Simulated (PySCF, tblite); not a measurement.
# SiH4O4: bond homolysis, part 2 of 3

tblite 0.8.0 and PySCF 2.14.0. Atoms count from 0. The steps go on from the part before.

## (9) Optimising the geometry at PBE0-D3(BJ)/def2-SVP

This step treats SiH₃O₄ radical, labelled `[O][Si](O)(O)O` (the label fixes atoms and charge, not where charge and spin sit).

Job settings and geometry (Å):

```
{"job": {"xc": "PBE0", "basis": "def2-SVP", "d3": "d3bj", "grid": 1, "kind": "geom"}, "charge": 0, "multiplicity": 2}
O     -0.028359     0.671342    -1.412652
Si     0.048921     0.022954     0.029003
O     -1.018685     0.558459     1.111192
O     -0.379590    -1.468658    -0.604859
O      1.460267    -0.157862     0.796482
H     -0.790684     0.539918     2.036730
H     -1.161245    -1.506924    -1.153538
H      2.214394    -0.478718     0.309652
```

Log:

```text
step   0  E = -591.52253160  max force = 0.041794
step   1  E = -591.53148519  max force = 0.007974
step   2  E = -591.53194893  max force = 0.003706
step   3  E = -591.53201158  max force = 0.000700
step   4  E = -591.53203432  max force = 0.000729
step   5  E = -591.53206412  max force = 0.000755
step   6  E = -591.53207474  max force = 0.000261
optimisation converged
```

Wall time 39 s (1 thread of Arm Neoverse V2, shared host).

The steps of the relaxation:

```
step  energy from step 0 (eV)  largest force component (eV/Å)
   0                   0.0000                          2.1491
   1                  -0.2436                          0.4100
   2                  -0.2563                          0.1906
   3                  -0.2580                          0.0360
   4                  -0.2586                          0.0375
   5                  -0.2594                          0.0388
   6                  -0.2597                          0.0134
```

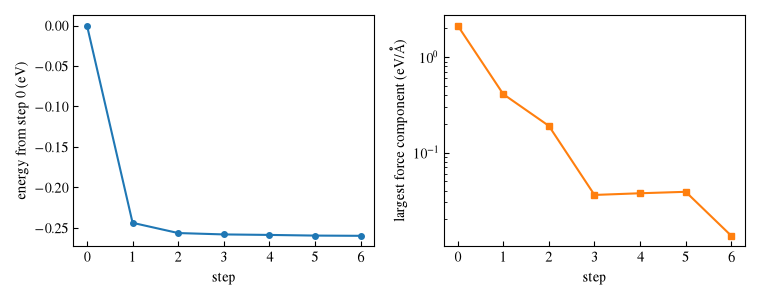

Energy and largest force along the relaxation.

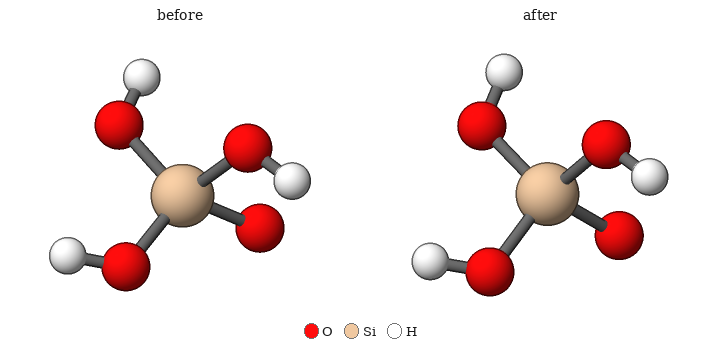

The geometry before (left) and after (right).

Close pairs (by a distance rule), those that changed most:

```
  bond  before (Å)  after (Å)  change (Å)
O0–Si1       1.583      1.674      +0.091
Si1–O3       1.676      1.647      -0.029
Si1–O2       1.612      1.639      +0.027
Si1–O4       1.617      1.641      +0.024
 O2–H5       0.953      0.962      +0.009
 O4–H7       0.953      0.961      +0.008
 O3–H6       0.956      0.962      +0.007
```

The next job starts from the end point, and lists it.

```
                         at the end point                value
  point group (found at 0.08 Å tolerance)                   C1
rotational constants (GHz, main isotopes)  4.332, 4.066, 3.665
                        dipole moment (D)                 1.63
                                     ⟨S²⟩                0.753
```

## (10) Harmonic vibrations (SiH3O4 radical): PBE0-D3(BJ)/def2-SVP

Job settings and geometry (Å):

```
{"job": {"xc": "PBE0", "basis": "def2-SVP", "d3": "d3bj", "grid": 2, "kind": "hessian"}, "charge": 0, "multiplicity": 2}
O     -0.011911     0.837254    -1.416830
Si     0.021385    -0.056478    -0.001973
O     -1.016946     0.658991     1.044863
O     -0.379698    -1.564413    -0.530034
O      1.462428    -0.154658     0.776140
H     -0.693941     0.746323     1.947100
H     -1.189411    -1.644143    -1.044008
H      2.162462    -0.660451     0.354033
```

Log:

```text
coarse grid: 7832 points
cycle   1  E = -591.2196382144  dE =  6.204e-01  |g| = 7.417e-01  |ddm| = 2.137e+00
cycle   2  E = -591.1045527547  dE =  1.151e-01  |g| = 9.388e-01  |ddm| = 1.153e+00
cycle   3  E = -591.4330161770  dE = -3.285e-01  |g| = 6.365e-02  |ddm| = 6.793e-01
cycle   4  E = -591.4345668652  dE = -1.551e-03  |g| = 3.604e-02  |ddm| = 7.766e-02
cycle   5  E = -591.4352213936  dE = -6.545e-04  |g| = 1.056e-02  |ddm| = 3.676e-02
cycle   6  E = -591.4353124193  dE = -9.103e-05  |g| = 3.330e-03  |ddm| = 1.749e-02
cycle   7  E = -591.4353248182  dE = -1.240e-05  |g| = 2.258e-03  |ddm| = 6.418e-03
cycle   8  E = -591.4353299877  dE = -5.170e-06  |g| = 1.014e-03  |ddm| = 3.280e-03
final grid: 72880 points
cycle   9  E = -591.5319823922  dE = -2.207e-05  |g| = 5.149e-03  |ddm| = 1.139e-02
cycle  10  E = -591.5319786630  dE =  3.729e-06  |g| = 6.772e-03  |ddm| = 8.441e-03
cycle  11  E = -591.5319964962  dE = -1.783e-05  |g| = 8.344e-04  |ddm| = 4.667e-03
cycle  12  E = -591.5319980457  dE = -1.549e-06  |g| = 6.418e-04  |ddm| = 1.437e-03
cycle  13  E = -591.5320020446  dE = -3.999e-06  |g| = 5.773e-04  |ddm| = 3.959e-03
cycle  14  E = -591.5320109076  dE = -8.863e-06  |g| = 5.156e-04  |ddm| = 1.050e-02
cycle  15  E = -591.5320180272  dE = -7.120e-06  |g| = 3.373e-04  |ddm| = 1.182e-02
cycle  16  E = -591.5320223924  dE = -4.365e-06  |g| = 1.833e-04  |ddm| = 1.269e-02
cycle  17  E = -591.5320233052  dE = -9.127e-07  |g| = 1.153e-04  |ddm| = 5.935e-03
cycle  18  E = -591.5320234468  dE = -1.416e-07  |g| = 8.131e-05  |ddm| = 2.229e-03
cycle  19  E = -591.5320234802  dE = -3.343e-08  |g| = 3.071e-05  |ddm| = 1.027e-03
cycle  20  E = -591.5320234851  dE = -4.864e-09  |g| = 2.117e-05  |ddm| = 3.707e-04
cycle  21  E = -591.5320234856  dE = -5.501e-10  |g| = 6.079e-06  |ddm| = 9.212e-05
cycle  22  E = -591.5320234857  dE = -3.411e-11  |g| = 1.817e-06  |ddm| = 3.412e-05
converged SCF energy = -591.5320234857

mode    cm-1
  1     124.6
  2     217.3
  3     230.1
  4     287.3
  5     307.4
  6     332.2
  7     339.5
  8     376.9
  9     761.0
 10     792.1
 11     801.4
 12     816.1
 13     901.2
 14     999.5
 15    1022.7
 16    3928.6
 17    3932.5
 18    3944.4
ZPE 120.314  H(298)-E 141.045  G(298)-E 39.580 kJ/mol  S 340.31 J/(mol K)
```

Wall time 2.5 min (1 thread of Arm Neoverse V2, shared host); peak memory 1.5 GiB.

Zero-point energy 120.31 kJ/mol (xTB gave 115.33).

## (11) Single point (SiH₃O₄ radical): M06-2X/def2-TZVP

Geometry: PBE0-D3(BJ)/def2-SVP.

Settings changed since step 10:

```diff
@@ -1,2 +1,2 @@
-{"job": {"xc": "PBE0", "basis": "def2-SVP", "d3": "d3bj", "grid": 2, "kind": "hessian"}, "charge": 0, "multiplicity": 2}
+{"job": {"kind": "sp", "xc": "M06-2X", "basis": "def2-TZVP", "grid": 3}, "charge": 0, "multiplicity": 2}
 O     -0.011911     0.837254    -1.416830
```

Log:

```text
coarse grid: 34552 points
cycle   1  E = -592.1703993980  dE =  5.439e-01  |g| = 6.497e-01  |ddm| = 1.660e+00
cycle   2  E = -592.1800993077  dE = -9.700e-03  |g| = 6.984e-01  |ddm| = 6.433e-01
cycle   3  E = -592.3388851955  dE = -1.588e-01  |g| = 5.470e-02  |ddm| = 3.316e-01
cycle   4  E = -592.3415701300  dE = -2.685e-03  |g| = 3.079e-02  |ddm| = 5.805e-02
cycle   5  E = -592.3423181084  dE = -7.480e-04  |g| = 1.415e-02  |ddm| = 2.681e-02
cycle   6  E = -592.3425892777  dE = -2.712e-04  |g| = 4.777e-03  |ddm| = 1.965e-02
cycle   7  E = -592.3426300391  dE = -4.076e-05  |g| = 2.297e-03  |ddm| = 7.573e-03
cycle   8  E = -592.3426422234  dE = -1.218e-05  |g| = 1.798e-03  |ddm| = 3.661e-03
cycle   9  E = -592.3426500274  dE = -7.804e-06  |g| = 1.149e-03  |ddm| = 2.742e-03
final grid: 104936 points
cycle  10  E = -592.3428194061  dE = -1.054e-05  |g| = 2.017e-03  |ddm| = 5.582e-03
cycle  11  E = -592.3428236646  dE = -4.258e-06  |g| = 2.078e-03  |ddm| = 2.445e-03
cycle  12  E = -592.3428267113  dE = -3.047e-06  |g| = 9.229e-04  |ddm| = 1.224e-03
cycle  13  E = -592.3428307676  dE = -4.056e-06  |g| = 8.415e-04  |ddm| = 1.856e-03
cycle  14  E = -592.3428402412  dE = -9.474e-06  |g| = 7.381e-04  |ddm| = 4.912e-03
cycle  15  E = -592.3428477919  dE = -7.551e-06  |g| = 6.425e-04  |ddm| = 4.587e-03
cycle  16  E = -592.3428543178  dE = -6.526e-06  |g| = 5.890e-04  |ddm| = 4.406e-03
cycle  17  E = -592.3428606639  dE = -6.346e-06  |g| = 5.423e-04  |ddm| = 4.627e-03
cycle  18  E = -592.3428756913  dE = -1.503e-05  |g| = 3.512e-04  |ddm| = 1.463e-02
cycle  19  E = -592.3428818830  dE = -6.192e-06  |g| = 2.232e-04  |ddm| = 1.160e-02
cycle  20  E = -592.3428826756  dE = -7.926e-07  |g| = 1.155e-04  |ddm| = 3.034e-03
cycle  21  E = -592.3428831581  dE = -4.825e-07  |g| = 9.252e-05  |ddm| = 4.137e-03
cycle  22  E = -592.3428831787  dE = -2.060e-08  |g| = 1.492e-05  |ddm| = 7.321e-04
cycle  23  E = -592.3428831800  dE = -1.258e-09  |g| = 7.223e-06  |ddm| = 2.072e-04
converged SCF energy = -592.3428831800
```

Run time: 48 s. Hardware: 1 thread of Arm Neoverse V2, shared host; peak memory 0.81 GiB.

## (12) Relaxing the molecule with GFN2-xTB

This step treats HO radical, labelled `[OH]` (the label fixes atoms and charge, not where charge and spin sit).

Job settings and geometry (Å):

```
{"job": {"kind": "relax", "xc": "GFN2-xTB", "basis": "xTB"}, "charge": 0, "multiplicity": 2}
O     -0.111200     0.911500    -1.375000
H     -0.305300     1.860500    -1.238300
```

Log:

```text
step      E/eV     max force
  0    -120.49747    0.627
  1    -120.50202    0.136
  2    -120.50222    0.008
```

Along the way:

```
step  energy from step 0 (eV)  largest force (eV/Å)
   0                   0.0000                0.6267
   1                  -0.0045                0.1361
   2                  -0.0047                0.0083
```

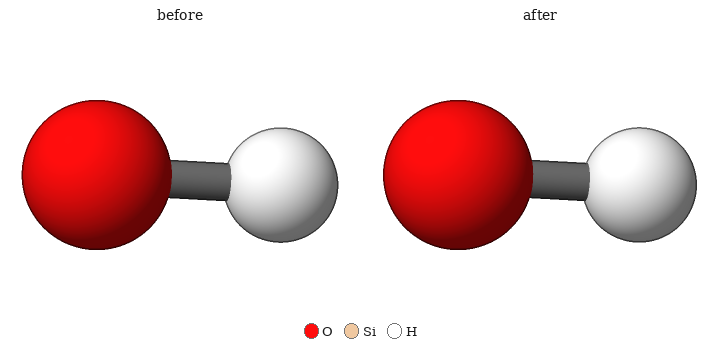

The geometry before (left) and after (right).

The bond:

```
 bond  before (Å)  after (Å)  change (Å)
O0–H1       0.978      0.964      -0.015
```

The final coordinates are the input of the step that follows.

## (13) Harmonic vibrations with GFN2-xTB

Job settings and geometry (Å):

```
{"job": {"kind": "ir", "xc": "GFN2-xTB", "basis": "xTB"}, "charge": 0, "multiplicity": 2}
O     -0.112707     0.918618    -1.373936
H     -0.303875     1.853320    -1.239304
```

Log:

```text
mode    cm-1     km/mol
  1    3574.2     39.27
ZPE 21.378  H(298)-E 30.055  G(298)-E -24.755 kJ/mol  S 183.83 J/(mol K)
```

Which atoms move in the most intense modes:

```
cm⁻¹  km/mol    atoms
3574    39.3  H1 94 %
```

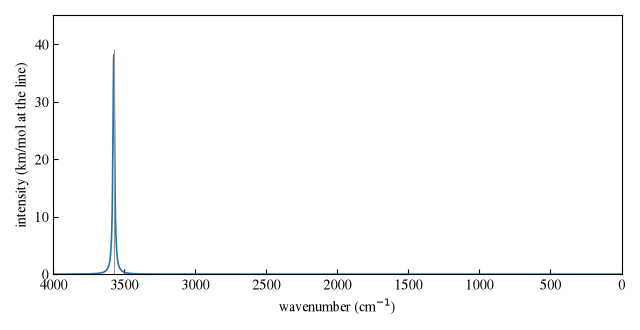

The infrared spectrum from these modes, unscaled. Lines are broadened to a width of 14 cm⁻¹ (Lorentzian).

## (14) Geometry optimisation at PBE0-D3(BJ)/def2-SVP

This step treats HO radical, labelled `[OH]` (the label fixes atoms and charge, not where charge and spin sit).

Job settings and geometry (Å):

```
{"job": {"xc": "PBE0", "basis": "def2-SVP", "d3": "d3bj", "grid": 1, "kind": "geom"}, "charge": 0, "multiplicity": 2}
O     -0.112707     0.918618    -1.373936
H     -0.303875     1.853320    -1.239304
```

Log:

```text
step   0  E = -75.58764807  max force = 0.012461
step   1  E = -75.58780290  max force = 0.001827
step   2  E = -75.58780579  max force = 0.000088
optimisation converged
```

Run time: 0.37 s. Hardware: 1 thread of Arm Neoverse V2, shared host.

The steps of the relaxation:

```
step  energy from step 0 (eV)  largest force component (eV/Å)
   0                   0.0000                          0.6408
   1                  -0.0042                          0.0939
   2                  -0.0043                          0.0045
```

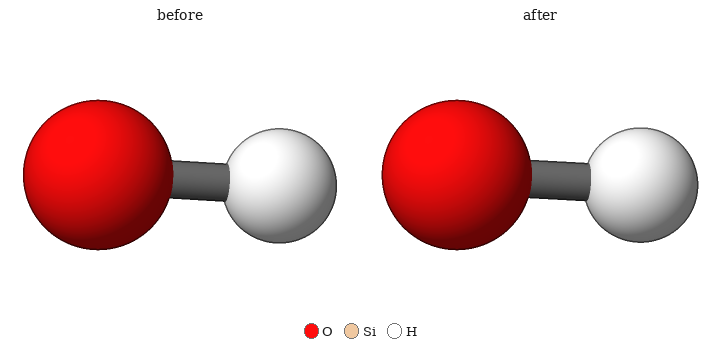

The geometry before (left) and after (right).

The bond:

```
 bond  before (Å)  after (Å)  change (Å)
O0–H1       0.964      0.976      +0.013
```

The final coordinates are the input of the step that follows.

```
                         at the end point         value
  point group (found at 0.08 Å tolerance)         Cinfv
rotational constants (GHz, main isotopes)  559.1, 559.1
                        dipole moment (D)          1.74
                                     ⟨S²⟩         0.752
```

## (15) Harmonic vibrations (HO radical): PBE0-D3(BJ)/def2-SVP

Job settings and geometry (Å):

```
{"job": {"xc": "PBE0", "basis": "def2-SVP", "d3": "d3bj", "grid": 2, "kind": "hessian"}, "charge": 0, "multiplicity": 2}
O     -0.112906     0.912342    -1.377033
H     -0.303761     1.859542    -1.236209
```

Log:

```text
coarse grid: 1712 points
cycle   1  E = -75.5505841155  dE = -1.199e-01  |g| = 2.258e-01  |ddm| = 8.831e-01
cycle   2  E = -75.5543087699  dE = -3.725e-03  |g| = 2.136e-01  |ddm| = 3.350e-01
cycle   3  E = -75.5720710543  dE = -1.776e-02  |g| = 1.606e-02  |ddm| = 1.663e-01
cycle   4  E = -75.5721854366  dE = -1.144e-04  |g| = 3.481e-03  |ddm| = 1.288e-02
cycle   5  E = -75.5721928539  dE = -7.417e-06  |g| = 7.057e-04  |ddm| = 3.446e-03
final grid: 16584 points
cycle   6  E = -75.5878085494  dE = -7.430e-06  |g| = 1.625e-03  |ddm| = 5.166e-03
cycle   7  E = -75.5878088156  dE = -2.662e-07  |g| = 1.584e-03  |ddm| = 2.384e-03
cycle   8  E = -75.5878098011  dE = -9.855e-07  |g| = 1.466e-04  |ddm| = 1.162e-03
cycle   9  E = -75.5878098323  dE = -3.119e-08  |g| = 2.614e-05  |ddm| = 3.117e-04
cycle  10  E = -75.5878098335  dE = -1.207e-09  |g| = 6.299e-06  |ddm| = 6.548e-05
cycle  11  E = -75.5878098337  dE = -1.103e-10  |g| = 3.611e-06  |ddm| = 1.660e-05
cycle  12  E = -75.5878098337  dE = -8.812e-11  |g| = 3.405e-06  |ddm| = 1.482e-05
converged SCF energy = -75.5878098337

mode    cm-1
  1    3752.9
ZPE 22.447  H(298)-E 31.124  G(298)-E -23.752 kJ/mol  S 184.05 J/(mol K)
```

Run time: 1.1 s. Hardware: 1 thread of Arm Neoverse V2, shared host.

Zero-point energy 22.45 kJ/mol (xTB gave 21.38).

## (16) Relaxing the molecule with GFN2-xTB

This step treats SiH₃O₃ radical, labelled `O[Si](O)O` (the label fixes atoms and charge, not where charge and spin sit).

Job settings and geometry (Å):

```
{"job": {"kind": "relax", "xc": "GFN2-xTB", "basis": "xTB"}, "charge": 0, "multiplicity": 2}
Si     0.019900    -0.004500    -0.011400
O     -1.015200     0.691800     1.082400
O     -0.327900    -1.552000    -0.454200
O      1.490800    -0.036300     0.676400
H     -0.788200     0.485100     2.032600
H     -1.008100    -1.625300    -1.168700
H      2.089700    -0.704800     0.319600
```

Log:

```text
step      E/eV     max force
  0    -422.25326    1.575
  1    -422.33581    0.690
  2    -422.34733    0.379
  3    -422.35494    0.341
  4    -422.36128    0.324
  5    -422.36718    0.228
  6    -422.37023    0.150
  7    -422.37188    0.136
  8    -422.37380    0.188
  9    -422.37597    0.184
 10    -422.37805    0.165
 11    -422.38001    0.192
 12    -422.38228    0.204
 13    -422.38541    0.278
 14    -422.38965    0.300
 15    -422.39279    0.188
 16    -422.39185    0.466
 17    -422.39439    0.108
 18    -422.39475    0.074
 19    -422.39562    0.105
 20    -422.39678    0.181
 21    -422.39787    0.144
 22    -422.39833    0.051
 23    -422.39841    0.023
 24    -422.39847    0.029
 25    -422.39856    0.038
 26    -422.39869    0.042
 27    -422.39880    0.028
 28    -422.39885    0.019
 29    -422.39888    0.014
 30    -422.39890    0.012
 31    -422.39892    0.010
 32    -422.39894    0.007
```

Step by step:

```
step  energy from step 0 (eV)  largest force (eV/Å)
   0                   0.0000                1.5753
   1                  -0.0825                0.6902
   2                  -0.0941                0.3791
   3                  -0.1017                0.3409
   4                  -0.1080                0.3243
   5                  -0.1139                0.2282
   6                  -0.1170                0.1496
   7                  -0.1186                0.1361
   8                  -0.1205                0.1876
   9                  -0.1227                0.1838
  10                  -0.1248                0.1652
  11                  -0.1268                0.1918
  12                  -0.1290                0.2042
  13                  -0.1321                0.2784
  14                  -0.1364                0.3001
  15                  -0.1395                0.1876
  16                  -0.1386                0.4655
  17                  -0.1411                0.1077
  18                  -0.1415                0.0745
  19                  -0.1424                0.1051
  20                  -0.1435                0.1815
  21                  -0.1446                0.1441
  22                  -0.1451                0.0512
  23                  -0.1452                0.0234
  24                  -0.1452                0.0289
  25                  -0.1453                0.0385
  26                  -0.1454                0.0422
  27                  -0.1455                0.0278
  28                  -0.1456                0.0193
  29                  -0.1456                0.0140
  30                  -0.1456                0.0118
  31                  -0.1457                0.0105
  32                  -0.1457                0.0072
```

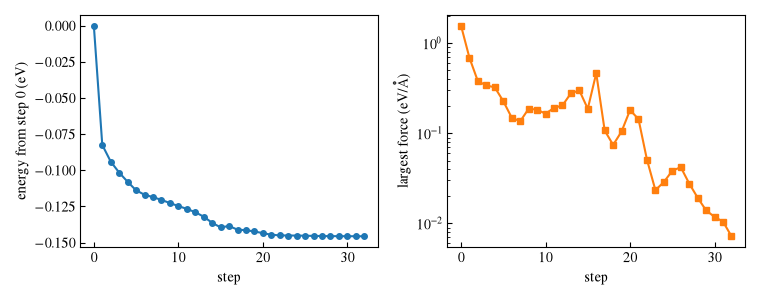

Energy and force, step by step.

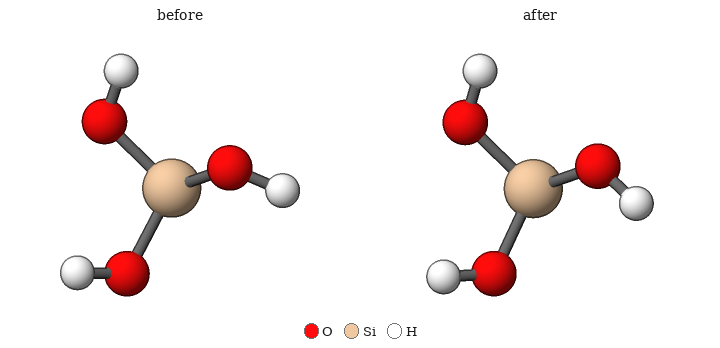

The geometry before (left) and after (right).

Distances of close pairs at the start and the end, largest changes first:

```
  bond  before (Å)  after (Å)  change (Å)
 O1–H4       0.999      0.959      -0.040
 O2–H5       0.989      0.953      -0.037
Si0–O1       1.659      1.625      -0.034
 O3–H6       0.966      0.953      -0.012
Si0–O3       1.624      1.633      +0.009
Si0–O2       1.647      1.646      -0.001
```

The end geometry stands in the next job.

## (17) Infrared spectrum with GFN2-xTB

Job settings and geometry (Å):

```
{"job": {"kind": "ir", "xc": "GFN2-xTB", "basis": "xTB"}, "charge": 0, "multiplicity": 2}
Si     0.070748     0.061015    -0.042386
O     -1.029870     0.564710     1.042573
O     -0.261037    -1.437559    -0.637061
O      1.512099    -0.082111     0.712297
H     -0.837858     0.482841     1.978272
H     -1.142964    -1.638949    -0.935535
H      2.149947    -0.696054     0.358506
```

Log:

```text
mode    cm-1     km/mol
  1      86.6    111.50
  2     201.9     57.51
  3     225.8     12.90
  4     296.0     29.88
  5     304.7    198.18
  6     337.9    100.44
  7     770.3     28.97
  8     790.5    243.30
  9     812.1    155.87
 10     823.5     62.44
 11     900.0    340.37
 12     931.0    319.67
 13    3547.4     16.85
 14    3678.0     26.96
 15    3692.6     24.18
ZPE 104.065  H(298)-E 123.095  G(298)-E 26.152 kJ/mol  S 325.15 J/(mol K)
```

The strongest bands and the atoms that carry them (share of the mass-weighted mode):

```
cm⁻¹  km/mol                                atoms
  87   111.5                     H4 70 %, O1 10 %
 305   198.2                     H6 36 %, H5 27 %
 338   100.4  Si0 42 %, O2 24 %, O3 15 %, O1 13 %
 790   243.3                     H5 55 %, O2 16 %
 812   155.9            H6 55 %, O1 16 %, O3 10 %
 824    62.4  H4 37 %, O2 18 %, Si0 15 %, H5 11 %
 900   340.4  Si0 40 %, O3 26 %, H4 11 %, H5 10 %
 931   319.7           Si0 43 %, O1 26 %, H6 14 %
```

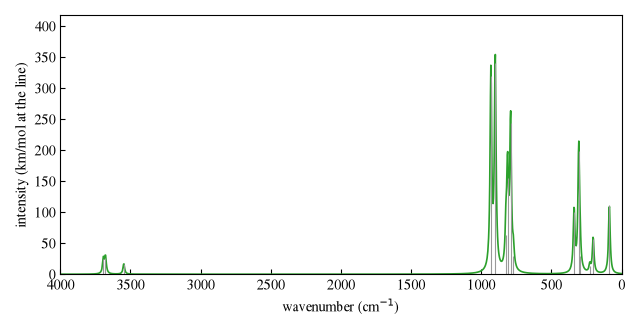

The infrared spectrum from these modes, unscaled. Lines are broadened to a width of 14 cm⁻¹ (Lorentzian).

## (18) Geometry optimisation at PBE0-D3(BJ)/def2-SVP

This step treats SiH3O3 radical, labelled `O[Si](O)O` (the label fixes atoms and charge, not where charge and spin sit).

Settings changed since step 17:

```diff
@@ -1,2 +1,2 @@
-{"job": {"kind": "ir", "xc": "GFN2-xTB", "basis": "xTB"}, "charge": 0, "multiplicity": 2}
+{"job": {"xc": "PBE0", "basis": "def2-SVP", "d3": "d3bj", "grid": 1, "kind": "geom"}, "charge": 0, "multiplicity": 2}
 Si     0.070748     0.061015    -0.042386
```

Log:

```text
step   0  E = -516.41940306  max force = 0.017394
step   1  E = -516.42136580  max force = 0.002227
step   2  E = -516.42152488  max force = 0.000926
step   3  E = -516.42171160  max force = 0.001441
step   4  E = -516.42175389  max force = 0.000637
step   5  E = -516.42176823  max force = 0.000411
optimisation converged
```

Wall time 14 s (1 thread of Arm Neoverse V2, shared host).

The steps of the relaxation:

```
step  energy from step 0 (eV)  largest force component (eV/Å)
   0                   0.0000                          0.8944
   1                  -0.0534                          0.1145
   2                  -0.0577                          0.0476
   3                  -0.0628                          0.0741
   4                  -0.0640                          0.0328
   5                  -0.0644                          0.0211
```

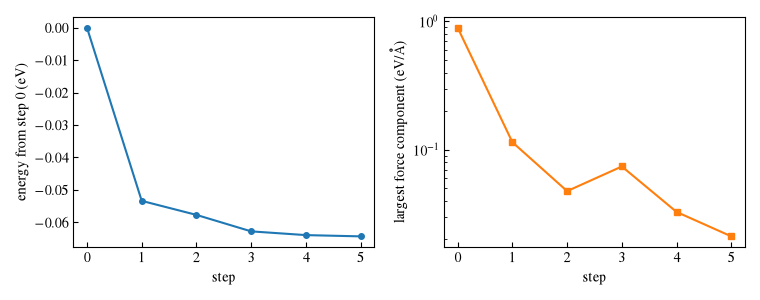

Energy and force, step by step.

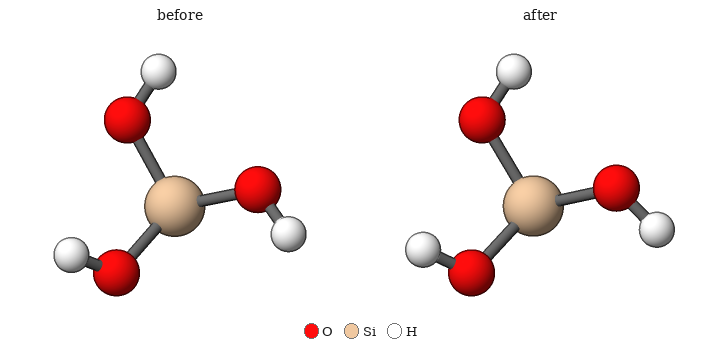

The geometry before (left) and after (right).

Close pairs (by a distance rule), those that changed most:

```
  bond  before (Å)  after (Å)  change (Å)
Si0–O1       1.625      1.658      +0.032
Si0–O3       1.633      1.661      +0.028
Si0–O2       1.646      1.667      +0.021
 O2–H5       0.953      0.962      +0.010
 O3–H6       0.953      0.962      +0.009
 O1–H4       0.959      0.965      +0.006
```

The next job starts from the end point, and lists it.

```
                         at the end point                value
  point group (found at 0.08 Å tolerance)                   C1
rotational constants (GHz, main isotopes)  7.520, 6.654, 3.893
                        dipole moment (D)                 1.10
                                     ⟨S²⟩                0.752
```

(Part 2 of 3 ends here.)
